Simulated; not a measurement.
Input file:

```
crystal:
  lattice:
    - [2.706, 0.0, 0.0]
    - [1.353, 2.3434647426, 0.0]
    - [0.0, 0.0, 30.246]
  atoms:
    - { symbol: Ru, position: [0.0, 0.0, 0.287641341] }
    - { symbol: Ru, position: [0.3333333333, 0.3333333333, 0.3584275607] }
    - { symbol: Ru, position: [0.0, 0.0, 0.4292137803] }
    - { symbol: Ru, position: [0.3333333333, 0.3333333333, 0.5] }
    - { symbol: Ru, position: [0.0, 0.0, 0.5707862197] }
    - { symbol: Ru, position: [0.3333333333, 0.3333333333, 0.6415724393] }
    - { symbol: Ru, position: [0.0, 0.0, 0.712358659] }
scf:
  occupations: { method: gaussian, width: 0.1 }
output:
  forces: true
  stress: false
  efg: {}
  write_density: true
  write_potential: true
  elf: true
  volumetric_format: npy
hamiltonian:
  xc: r2scan
efield:
  axis: 3
  dipole_correction: true
kpoints:
  mp_grid: { grid: [16, 16, 1] }
relax:
  f_tol: 0.01
```

Run with:

```sh
dft run input.yaml --threads 8 --pin off --max-ram 20480MiB --backend cpu --events-out ev --progress --plain --runs-dir out
```

The fields are those of the relaxed geometry.

Computed without spin polarisation.

All numbers below come from DFT r2SCAN, scalar-relativistic, plane waves, PAW.

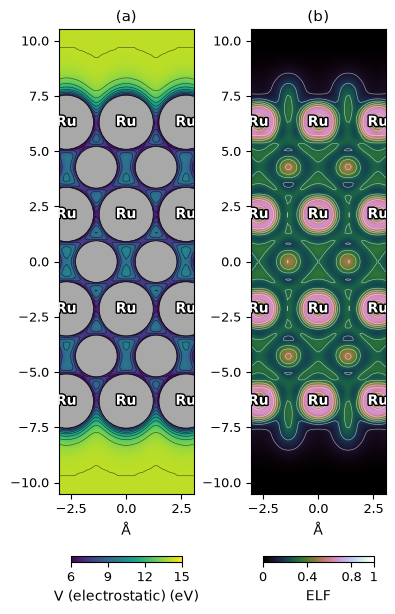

Ru (slab). (a) electrostatic potential energy of an electron; (b) electron localisation function on the (010) plane of the calculation cell, a cut from vacuum to vacuum. Grey discs cover the atomic cores in the potential map.

In a PAW calculation such maps are meaningful between the atoms, not at the nuclei.

### Read the bonding off the picture.

- The plane passes through Ru nuclei.
- Atoms just off the plane (Ru, 0.8 Å away) can leave unmarked features too.
- Ru–Ru (2.71 Å): the ELF is about 0.30 at the midpoint.
- The features right at Ru lie inside the PAW spheres, where the map follows smoothed inner orbitals and isn't to be read closely.
- Outside the cores the potential energy rises away from the atoms and is highest in the vacuum; its zero is arbitrary.

The r2SCAN relaxation behind this (7 atoms in its input) took 41 s on 8 threads of Intel Xeon Platinum 8488C (Sapphire Rapids), with a peak memory of 1.7 GiB. The host was shared with other jobs. The program was a development build.
